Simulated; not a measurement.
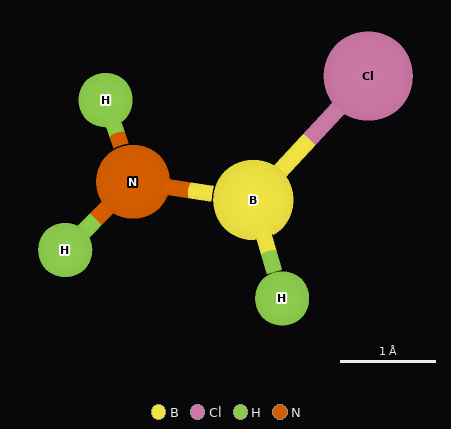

**Figure 1.** The structure as given in the input (ball-and-stick view, seen at a tilt). Bond lengths as drawn: B–Cl 1.78 Å, B–H 1.20 Å, B–N 1.39 Å and H–N 1.01 Å.

# Molecular dynamics of BNH$_{3}$Cl (part 1 of 2)

- system: BNH$_{3}$Cl
- method: RKS B3LYP-D4/def2-SVP

It belongs to a series of runs on one base structure; here: dynamics from the start.

Input file:
```yaml
crystal:
  periodic: [false, false, false]
  atoms:
    - { symbol: B, position_ang: [-0.074242, 0.05387, -0.019326] }
    - { symbol: Cl, position_ang: [-0.020102, -0.436051, 1.691731] }
    - { symbol: H, position_ang: [0.938402, 0.429105, -0.546514] }
    - { symbol: "N", position_ang: [-1.272075, -0.002062, -0.718559] }
    - { symbol: H, position_ang: [-2.14425, -0.313203, -0.304988] }
    - { symbol: H, position_ang: [-1.342133, 0.268342, -1.692344] }
basis:
  gaussian: { orbitals: def2-SVP }
hamiltonian:
  xc: b3lyp
  dispersion: d4
md:
  timestep: 0.5
  n_steps: 150
  ensemble: nve
  temperature: 1000.0
  initial_velocities: maxwell_boltzmann
  seed: 25181
  masses: [{ species: H, mass: 10.0 }]
```

Launched with:
```bash
dft run input.yaml --threads 1 --pin off --max-ram 2048MiB --backend cpu --events-out ev --progress --plain --runs-dir out
```

Output:
```
Engine: dft, x86_64-unknown-linux-gnu
Functional definition: B3LYP
  parameter a0 = 0.2
  parameter ax = 0.72
  parameter ac = 0.81
  exchange = (1 - a0 - ax)*slater_x + ax*b88_x + a0*exact_x
  correlation = (1 - ac)*vwn_rpa_c + ac*lyp_c
658 factors; integrals over basis functions are off by at most 3.9e-4 eV
mean field evaluation 1: about -14730.0151 eV, gradient 5.0e1 eV
mean field evaluation 2: about -14721.9328 eV, gradient 7.5e1 eV
mean field evaluation 4: about -14735.1530 eV, gradient 2.3e0 eV
mean field evaluation 8: about -14735.1682 eV, gradient 1.9e-2 eV
mean field -14735.16821311 eV, -541.5074439760 hartree, gradient 1.6e-5 eV, S^2 0.000000; 0 other end points of the search recorded, 0 dependent functions left out
the calculation of the forces begins
reference -14735.16841230 eV, -541.5074512960 hartree; 16, 16 occupied and 45, 45 virtual orbitals, 658 factors
md step     0: t =     0.00 fs  T =  1000.0 K  F+E_penalty+E_count = -14735.30423002 eV  E_kin = 0.517040 eV  conserved = -14734.78719002 eV  (23 SCF iters)
these checks for a lower state are left out or cut short: starts, cluster_reference, orbital_swaps, neighbouring_geometries, increment
658 factors; integrals over basis functions are off by at most 3.9e-4 eV
mean field evaluation 16: about -14735.1629 eV, gradient 1.7e-3 eV
mean field -14735.16413924 eV, -541.5072942642 hartree, gradient 8.9e-5 eV, S^2 0.000000; 0 other end points of the search recorded, 0 dependent functions left out
the calculation of the forces begins
reference -14735.16433794 eV, -541.5073015663 hartree; 16, 16 occupied and 45, 45 virtual orbitals, 658 factors
md step     1: t =     0.50 fs  T =   992.2 K  F+E_penalty+E_count = -14735.30019001 eV  E_kin = 0.512998 eV  conserved = -14734.78719222 eV  (23 SCF iters)
[... from here on the SCF iterations and repeated set-up lines of each step are left out, up to the last step ...]
md step     2: t =     1.00 fs  T =   969.4 K  F+E_penalty+E_count = -14735.28838545 eV  E_kin = 0.501233 eV  conserved = -14734.78715261 eV  (23 SCF iters)
md step     3: t =     1.50 fs  T =   933.1 K  F+E_penalty+E_count = -14735.26952742 eV  E_kin = 0.482457 eV  conserved = -14734.78707053 eV  (23 SCF iters)
md step     4: t =     2.00 fs  T =   885.9 K  F+E_penalty+E_count = -14735.24498701 eV  E_kin = 0.458037 eV  conserved = -14734.78695050 eV  (23 SCF iters)
md step     5: t =     2.50 fs  T =   831.5 K  F+E_penalty+E_count = -14735.21671643 eV  E_kin = 0.429913 eV  conserved = -14734.78680308 eV  (23 SCF iters)
md step     6: t =     3.00 fs  T =   774.5 K  F+E_penalty+E_count = -14735.18707984 eV  E_kin = 0.400436 eV  conserved = -14734.78664410 eV  (23 SCF iters)
md step     7: t =     3.50 fs  T =   719.7 K  F+E_penalty+E_count = -14735.15860435 eV  E_kin = 0.372112 eV  conserved = -14734.78649267 eV  (23 SCF iters)
md step     8: t =     4.00 fs  T =   671.7 K  F+E_penalty+E_count = -14735.13368086 eV  E_kin = 0.347312 eV  conserved = -14734.78636893 eV  (23 SCF iters)
md step     9: t =     4.50 fs  T =   634.3 K  F+E_penalty+E_count = -14735.11425773 eV  E_kin = 0.327968 eV  conserved = -14734.78628935 eV  (24 SCF iters)
md step    10: t =     5.00 fs  T =   609.9 K  F+E_penalty+E_count = -14735.10158518 eV  E_kin = 0.315321 eV  conserved = -14734.78626461 eV  (23 SCF iters)
md step    11: t =     5.50 fs  T =   599.1 K  F+E_penalty+E_count = -14735.09605467 eV  E_kin = 0.309758 eV  conserved = -14734.78629626 eV  (24 SCF iters)
md step    12: t =     6.00 fs  T =   601.1 K  F+E_penalty+E_count = -14735.09716935 eV  E_kin = 0.310791 eV  conserved = -14734.78637785 eV  (24 SCF iters)
md step    13: t =     6.50 fs  T =   613.4 K  F+E_penalty+E_count = -14735.10364446 eV  E_kin = 0.317149 eV  conserved = -14734.78649565 eV  (24 SCF iters)
md step    14: t =     7.00 fs  T =   632.4 K  F+E_penalty+E_count = -14735.11361786 eV  E_kin = 0.326986 eV  conserved = -14734.78663191 eV  (24 SCF iters)
md step    15: t =     7.50 fs  T =   654.0 K  F+E_penalty+E_count = -14735.12492534 eV  E_kin = 0.338157 eV  conserved = -14734.78676785 eV  (24 SCF iters)
md step    16: t =     8.00 fs  T =   674.0 K  F+E_penalty+E_count = -14735.13539167 eV  E_kin = 0.348505 eV  conserved = -14734.78688684 eV  (24 SCF iters)
md step    17: t =     8.50 fs  T =   688.8 K  F+E_penalty+E_count = -14735.14309084 eV  E_kin = 0.356114 eV  conserved = -14734.78697653 eV  (24 SCF iters)
md step    18: t =     9.00 fs  T =   695.3 K  F+E_penalty+E_count = -14735.14654340 eV  E_kin = 0.359514 eV  conserved = -14734.78702973 eV  (24 SCF iters)
md step    19: t =     9.50 fs  T =   692.0 K  F+E_penalty+E_count = -14735.14483518 eV  E_kin = 0.357791 eV  conserved = -14734.78704431 eV  (24 SCF iters)
md step    20: t =    10.00 fs  T =   678.2 K  F+E_penalty+E_count = -14735.13765648 eV  E_kin = 0.350634 eV  conserved = -14734.78702263 eV  (24 SCF iters)
md step    21: t =    10.50 fs  T =   654.3 K  F+E_penalty+E_count = -14735.12527102 eV  E_kin = 0.338301 eV  conserved = -14734.78697043 eV  (24 SCF iters)
md step    22: t =    11.00 fs  T =   621.9 K  F+E_penalty+E_count = -14735.10843078 eV  E_kin = 0.321535 eV  conserved = -14734.78689583 eV  (24 SCF iters)
md step    23: t =    11.50 fs  T =   583.0 K  F+E_penalty+E_count = -14735.08825373 eV  E_kin = 0.301446 eV  conserved = -14734.78680753 eV  (24 SCF iters)
md step    24: t =    12.00 fs  T =   540.3 K  F+E_penalty+E_count = -14735.06608480 eV  E_kin = 0.279370 eV  conserved = -14734.78671477 eV  (24 SCF iters)
md step    25: t =    12.50 fs  T =   496.5 K  F+E_penalty+E_count = -14735.04335270 eV  E_kin = 0.256727 eV  conserved = -14734.78662583 eV  (24 SCF iters)
md step    26: t =    13.00 fs  T =   454.3 K  F+E_penalty+E_count = -14735.02143864 eV  E_kin = 0.234891 eV  conserved = -14734.78654762 eV  (24 SCF iters)
md step    27: t =    13.50 fs  T =   416.0 K  F+E_penalty+E_count = -14735.00156578 eV  E_kin = 0.215081 eV  conserved = -14734.78648526 eV  (24 SCF iters)
md step    28: t =    14.00 fs  T =   383.5 K  F+E_penalty+E_count = -14734.98471620 eV  E_kin = 0.198274 eV  conserved = -14734.78644179 eV  (24 SCF iters)
md step    29: t =    14.50 fs  T =   358.1 K  F+E_penalty+E_count = -14734.97157882 eV  E_kin = 0.185160 eV  conserved = -14734.78641844 eV  (24 SCF iters)
md step    30: t =    15.00 fs  T =   340.6 K  F+E_penalty+E_count = -14734.96252707 eV  E_kin = 0.176112 eV  conserved = -14734.78641475 eV  (22 SCF iters)
md step    31: t =    15.50 fs  T =   331.1 K  F+E_penalty+E_count = -14734.95762362 eV  E_kin = 0.171195 eV  conserved = -14734.78642890 eV  (22 SCF iters)
md step    32: t =    16.00 fs  T =   329.2 K  F+E_penalty+E_count = -14734.95664659 eV  E_kin = 0.170189 eV  conserved = -14734.78645798 eV  (22 SCF iters)
md step    33: t =    16.50 fs  T =   333.9 K  F+E_penalty+E_count = -14734.95913194 eV  E_kin = 0.172633 eV  conserved = -14734.78649900 eV  (24 SCF iters)
md step    34: t =    17.00 fs  T =   344.0 K  F+E_penalty+E_count = -14734.96442391 eV  E_kin = 0.177875 eV  conserved = -14734.78654843 eV  (23 SCF iters)
md step    35: t =    17.50 fs  T =   358.1 K  F+E_penalty+E_count = -14734.97173061 eV  E_kin = 0.185128 eV  conserved = -14734.78660281 eV  (23 SCF iters)
md step    36: t =    18.00 fs  T =   374.3 K  F+E_penalty+E_count = -14734.98017941 eV  E_kin = 0.193521 eV  conserved = -14734.78665883 eV  (24 SCF iters)
md step    37: t =    18.50 fs  T =   391.0 K  F+E_penalty+E_count = -14734.98887059 eV  E_kin = 0.202157 eV  conserved = -14734.78671370 eV  (24 SCF iters)
md step    38: t =    19.00 fs  T =   406.5 K  F+E_penalty+E_count = -14734.99692696 eV  E_kin = 0.210162 eV  conserved = -14734.78676449 eV  (24 SCF iters)
md step    39: t =    19.50 fs  T =   419.2 K  F+E_penalty+E_count = -14735.00354179 eV  E_kin = 0.216733 eV  conserved = -14734.78680849 eV  (23 SCF iters)
md step    40: t =    20.00 fs  T =   427.8 K  F+E_penalty+E_count = -14735.00802397 eV  E_kin = 0.221181 eV  conserved = -14734.78684281 eV  (24 SCF iters)
md step    41: t =    20.50 fs  T =   431.3 K  F+E_penalty+E_count = -14735.00984308 eV  E_kin = 0.222978 eV  conserved = -14734.78686533 eV  (24 SCF iters)
md step    42: t =    21.00 fs  T =   429.0 K  F+E_penalty+E_count = -14735.00867025 eV  E_kin = 0.221797 eV  conserved = -14734.78687323 eV  (24 SCF iters)
md step    43: t =    21.50 fs  T =   420.8 K  F+E_penalty+E_count = -14735.00441826 eV  E_kin = 0.217554 eV  conserved = -14734.78686445 eV  (24 SCF iters)
md step    44: t =    22.00 fs  T =   407.0 K  F+E_penalty+E_count = -14734.99727224 eV  E_kin = 0.210435 eV  conserved = -14734.78683769 eV  (24 SCF iters)
md step    45: t =    22.50 fs  T =   388.6 K  F+E_penalty+E_count = -14734.98770713 eV  E_kin = 0.200914 eV  conserved = -14734.78679293 eV  (24 SCF iters)
md step    46: t =    23.00 fs  T =   367.0 K  F+E_penalty+E_count = -14734.97648353 eV  E_kin = 0.189752 eV  conserved = -14734.78673198 eV  (24 SCF iters)
md step    47: t =    23.50 fs  T =   344.2 K  F+E_penalty+E_count = -14734.96461442 eV  E_kin = 0.177956 eV  conserved = -14734.78665890 eV  (24 SCF iters)
md step    48: t =    24.00 fs  T =   322.4 K  F+E_penalty+E_count = -14734.95329699 eV  E_kin = 0.166717 eV  conserved = -14734.78658006 eV  (23 SCF iters)
md step    49: t =    24.50 fs  T =   304.2 K  F+E_penalty+E_count = -14734.94380892 eV  E_kin = 0.157305 eV  conserved = -14734.78650384 eV  (22 SCF iters)
md step    50: t =    25.00 fs  T =   291.9 K  F+E_penalty+E_count = -14734.93737529 eV  E_kin = 0.150936 eV  conserved = -14734.78643967 eV  (22 SCF iters)
md step    51: t =    25.50 fs  T =   287.5 K  F+E_penalty+E_count = -14734.93502011 eV  E_kin = 0.148623 eV  conserved = -14734.78639674 eV  (22 SCF iters)
md step    52: t =    26.00 fs  T =   292.1 K  F+E_penalty+E_count = -14734.93742365 eV  E_kin = 0.151041 eV  conserved = -14734.78638247 eV  (22 SCF iters)
md step    53: t =    26.50 fs  T =   306.4 K  F+E_penalty+E_count = -14734.94480887 eV  E_kin = 0.158408 eV  conserved = -14734.78640076 eV  (22 SCF iters)
md step    54: t =    27.00 fs  T =   329.6 K  F+E_penalty+E_count = -14734.95687994 eV  E_kin = 0.170428 eV  conserved = -14734.78645156 eV  (21 SCF iters)
md step    55: t =    27.50 fs  T =   360.3 K  F+E_penalty+E_count = -14734.97282507 eV  E_kin = 0.186295 eV  conserved = -14734.78653045 eV  (22 SCF iters)
md step    56: t =    28.00 fs  T =   396.0 K  F+E_penalty+E_count = -14734.99138674 eV  E_kin = 0.204758 eV  conserved = -14734.78662923 eV  (24 SCF iters)
md step    57: t =    28.50 fs  T =   433.7 K  F+E_penalty+E_count = -14735.01098925 eV  E_kin = 0.224252 eV  conserved = -14734.78673743 eV  (24 SCF iters)
md step    58: t =    29.00 fs  T =   470.1 K  F+E_penalty+E_count = -14735.02990316 eV  E_kin = 0.243059 eV  conserved = -14734.78684376 eV  (24 SCF iters)
md step    59: t =    29.50 fs  T =   501.9 K  F+E_penalty+E_count = -14735.04642261 eV  E_kin = 0.259485 eV  conserved = -14734.78693772 eV  (24 SCF iters)
md step    60: t =    30.00 fs  T =   526.1 K  F+E_penalty+E_count = -14735.05903187 eV  E_kin = 0.272021 eV  conserved = -14734.78701070 eV  (23 SCF iters)
md step    61: t =    30.50 fs  T =   540.6 K  F+E_penalty+E_count = -14735.06654267 eV  E_kin = 0.279486 eV  conserved = -14734.78705667 eV  (24 SCF iters)
md step    62: t =    31.00 fs  T =   543.7 K  F+E_penalty+E_count = -14735.06819159 eV  E_kin = 0.281119 eV  conserved = -14734.78707279 eV  (24 SCF iters)
md step    63: t =    31.50 fs  T =   535.0 K  F+E_penalty+E_count = -14735.06369153 eV  E_kin = 0.276633 eV  conserved = -14734.78705819 eV  (23 SCF iters)
md step    64: t =    32.00 fs  T =   514.9 K  F+E_penalty+E_count = -14735.05324235 eV  E_kin = 0.266227 eV  conserved = -14734.78701509 eV  (23 SCF iters)
md step    65: t =    32.50 fs  T =   484.6 K  F+E_penalty+E_count = -14735.03750093 eV  E_kin = 0.250554 eV  conserved = -14734.78694733 eV  (23 SCF iters)
md step    66: t =    33.00 fs  T =   446.1 K  F+E_penalty+E_count = -14735.01752036 eV  E_kin = 0.230660 eV  conserved = -14734.78686039 eV  (23 SCF iters)
md step    67: t =    33.50 fs  T =   402.1 K  F+E_penalty+E_count = -14734.99466345 eV  E_kin = 0.207903 eV  conserved = -14734.78676090 eV  (23 SCF iters)
md step    68: t =    34.00 fs  T =   355.6 K  F+E_penalty+E_count = -14734.97049762 eV  E_kin = 0.183841 eV  conserved = -14734.78665615 eV  (24 SCF iters)
md step    69: t =    34.50 fs  T =   309.7 K  F+E_penalty+E_count = -14734.94667823 eV  E_kin = 0.160125 eV  conserved = -14734.78655371 eV  (22 SCF iters)
md step    70: t =    35.00 fs  T =   267.6 K  F+E_penalty+E_count = -14734.92482754 eV  E_kin = 0.138367 eV  conserved = -14734.78646094 eV  (22 SCF iters)
md step    71: t =    35.50 fs  T =   232.2 K  F+E_penalty+E_count = -14734.90641692 eV  E_kin = 0.120032 eV  conserved = -14734.78638445 eV  (21 SCF iters)
md step    72: t =    36.00 fs  T =   205.7 K  F+E_penalty+E_count = -14734.89266073 eV  E_kin = 0.106331 eV  conserved = -14734.78632969 eV  (21 SCF iters)
md step    73: t =    36.50 fs  T =   189.8 K  F+E_penalty+E_count = -14734.88442941 eV  E_kin = 0.098129 eV  conserved = -14734.78630043 eV  (21 SCF iters)
md step    74: t =    37.00 fs  T =   185.5 K  F+E_penalty+E_count = -14734.88218868 eV  E_kin = 0.095890 eV  conserved = -14734.78629852 eV  (21 SCF iters)
md step    75: t =    37.50 fs  T =   192.7 K  F+E_penalty+E_count = -14734.88596961 eV  E_kin = 0.099646 eV  conserved = -14734.78632374 eV  (21 SCF iters)
md step    76: t =    38.00 fs  T =   210.8 K  F+E_penalty+E_count = -14734.89537159 eV  E_kin = 0.108998 eV  conserved = -14734.78637385 eV  (21 SCF iters)
md step    77: t =    38.50 fs  T =   238.2 K  F+E_penalty+E_count = -14734.90959721 eV  E_kin = 0.123153 eV  conserved = -14734.78644468 eV  (21 SCF iters)
md step    78: t =    39.00 fs  T =   272.7 K  F+E_penalty+E_count = -14734.92751638 eV  E_kin = 0.140985 eV  conserved = -14734.78653121 eV  (22 SCF iters)
md step    79: t =    39.50 fs  T =   311.6 K  F+E_penalty+E_count = -14734.94775141 eV  E_kin = 0.161125 eV  conserved = -14734.78662683 eV  (22 SCF iters)
md step    80: t =    40.00 fs  T =   352.1 K  F+E_penalty+E_count = -14734.96877993 eV  E_kin = 0.182055 eV  conserved = -14734.78672467 eV  (24 SCF iters)
md step    81: t =    40.50 fs  T =   391.1 K  F+E_penalty+E_count = -14734.98904563 eV  E_kin = 0.202228 eV  conserved = -14734.78681780 eV  (24 SCF iters)
md step    82: t =    41.00 fs  T =   425.8 K  F+E_penalty+E_count = -14735.00707102 eV  E_kin = 0.220172 eV  conserved = -14734.78689923 eV  (24 SCF iters)
md step    83: t =    41.50 fs  T =   453.7 K  F+E_penalty+E_count = -14735.02156734 eV  E_kin = 0.234604 eV  conserved = -14734.78696286 eV  (24 SCF iters)
md step    84: t =    42.00 fs  T =   472.9 K  F+E_penalty+E_count = -14735.03153414 eV  E_kin = 0.244531 eV  conserved = -14734.78700331 eV  (24 SCF iters)
md step    85: t =    42.50 fs  T =   482.2 K  F+E_penalty+E_count = -14735.03634410 eV  E_kin = 0.249328 eV  conserved = -14734.78701633 eV  (24 SCF iters)
md step    86: t =    43.00 fs  T =   481.2 K  F+E_penalty+E_count = -14735.03580708 eV  E_kin = 0.248807 eV  conserved = -14734.78700006 eV  (24 SCF iters)
md step    87: t =    43.50 fs  T =   470.5 K  F+E_penalty+E_count = -14735.03020300 eV  E_kin = 0.243249 eV  conserved = -14734.78695423 eV  (24 SCF iters)
md step    88: t =    44.00 fs  T =   451.4 K  F+E_penalty+E_count = -14735.02027977 eV  E_kin = 0.233398 eV  conserved = -14734.78688156 eV  (24 SCF iters)
md step    89: t =    44.50 fs  T =   426.3 K  F+E_penalty+E_count = -14735.00720619 eV  E_kin = 0.220418 eV  conserved = -14734.78678798 eV  (24 SCF iters)
md step    90: t =    45.00 fs  T =   398.0 K  F+E_penalty+E_count = -14734.99247672 eV  E_kin = 0.205794 eV  conserved = -14734.78668224 eV  (24 SCF iters)
md step    91: t =    45.50 fs  T =   369.8 K  F+E_penalty+E_count = -14734.97777184 eV  E_kin = 0.191196 eV  conserved = -14734.78657536 eV  (24 SCF iters)
md step    92: t =    46.00 fs  T =   344.9 K  F+E_penalty+E_count = -14734.96478431 eV  E_kin = 0.178305 eV  conserved = -14734.78647933 eV  (22 SCF iters)
md step    93: t =    46.50 fs  T =   326.1 K  F+E_penalty+E_count = -14734.95503181 eV  E_kin = 0.168626 eV  conserved = -14734.78640537 eV  (22 SCF iters)
md step    94: t =    47.00 fs  T =   315.9 K  F+E_penalty+E_count = -14734.94968289 eV  E_kin = 0.163321 eV  conserved = -14734.78636206 eV  (22 SCF iters)
md step    95: t =    47.50 fs  T =   315.4 K  F+E_penalty+E_count = -14734.94942408 eV  E_kin = 0.163070 eV  conserved = -14734.78635376 eV  (22 SCF iters)
md step    96: t =    48.00 fs  T =   324.9 K  F+E_penalty+E_count = -14734.95439164 eV  E_kin = 0.168012 eV  conserved = -14734.78637998 eV  (22 SCF iters)
md step    97: t =    48.50 fs  T =   343.8 K  F+E_penalty+E_count = -14734.96417864 eV  E_kin = 0.177743 eV  conserved = -14734.78643553 eV  (21 SCF iters)
md step    98: t =    49.00 fs  T =   370.2 K  F+E_penalty+E_count = -14734.97791424 eV  E_kin = 0.191403 eV  conserved = -14734.78651164 eV  (22 SCF iters)
md step    99: t =    49.50 fs  T =   401.9 K  F+E_penalty+E_count = -14734.99439790 eV  E_kin = 0.207800 eV  conserved = -14734.78659778 eV  (24 SCF iters)
md step   100: t =    50.00 fs  T =   436.3 K  F+E_penalty+E_count = -14735.01226230 eV  E_kin = 0.225579 eV  conserved = -14734.78668343 eV  (24 SCF iters)
md step   101: t =    50.50 fs  T =   470.7 K  F+E_penalty+E_count = -14735.03013678 eV  E_kin = 0.243377 eV  conserved = -14734.78675957 eV  (24 SCF iters)
md step   102: t =    51.00 fs  T =   502.8 K  F+E_penalty+E_count = -14735.04678834 eV  E_kin = 0.259968 eV  conserved = -14734.78682003 eV  (24 SCF iters)
md step   103: t =    51.50 fs  T =   530.6 K  F+E_penalty+E_count = -14735.06122348 eV  E_kin = 0.274362 eV  conserved = -14734.78686120 eV  (24 SCF iters)
md step   104: t =    52.00 fs  T =   552.9 K  F+E_penalty+E_count = -14735.07274756 eV  E_kin = 0.285865 eV  conserved = -14734.78688219 eV  (24 SCF iters)
md step   105: t =    52.50 fs  T =   568.8 K  F+E_penalty+E_count = -14735.08098305 eV  E_kin = 0.294099 eV  conserved = -14734.78688416 eV  (24 SCF iters)
md step   106: t =    53.00 fs  T =   578.3 K  F+E_penalty+E_count = -14735.08585518 eV  E_kin = 0.298986 eV  conserved = -14734.78686965 eV  (24 SCF iters)
md step   107: t =    53.50 fs  T =   581.6 K  F+E_penalty+E_count = -14735.08755542 eV  E_kin = 0.300714 eV  conserved = -14734.78684190 eV  (24 SCF iters)
md step   108: t =    54.00 fs  T =   579.6 K  F+E_penalty+E_count = -14735.08649263 eV  E_kin = 0.299688 eV  conserved = -14734.78680434 eV  (24 SCF iters)
md step   109: t =    54.50 fs  T =   573.4 K  F+E_penalty+E_count = -14735.08323977 eV  E_kin = 0.296480 eV  conserved = -14734.78676019 eV  (23 SCF iters)
md step   110: t =    55.00 fs  T =   564.3 K  F+E_penalty+E_count = -14735.07848212 eV  E_kin = 0.291770 eV  conserved = -14734.78671255 eV  (24 SCF iters)
md step   111: t =    55.50 fs  T =   553.7 K  F+E_penalty+E_count = -14735.07296886 eV  E_kin = 0.286305 eV  conserved = -14734.78666403 eV  (24 SCF iters)
md step   112: t =    56.00 fs  T =   543.2 K  F+E_penalty+E_count = -14735.06746985 eV  E_kin = 0.280853 eV  conserved = -14734.78661670 eV  (24 SCF iters)
md step   113: t =    56.50 fs  T =   534.1 K  F+E_penalty+E_count = -14735.06273739 eV  E_kin = 0.276165 eV  conserved = -14734.78657279 eV  (24 SCF iters)
md step   114: t =    57.00 fs  T =   527.9 K  F+E_penalty+E_count = -14735.05947038 eV  E_kin = 0.272936 eV  conserved = -14734.78653432 eV  (24 SCF iters)
```

Time and hardware: the B3LYP-D4/def2-SVP dynamics run behind this (6 atoms in its input) needed 1.9 min (wall time) on one thread of Intel Xeon 6975P-C (Granite Rapids), with a peak memory of 0.13 GiB. The host was shared, so the time is rough. The program was a development build.
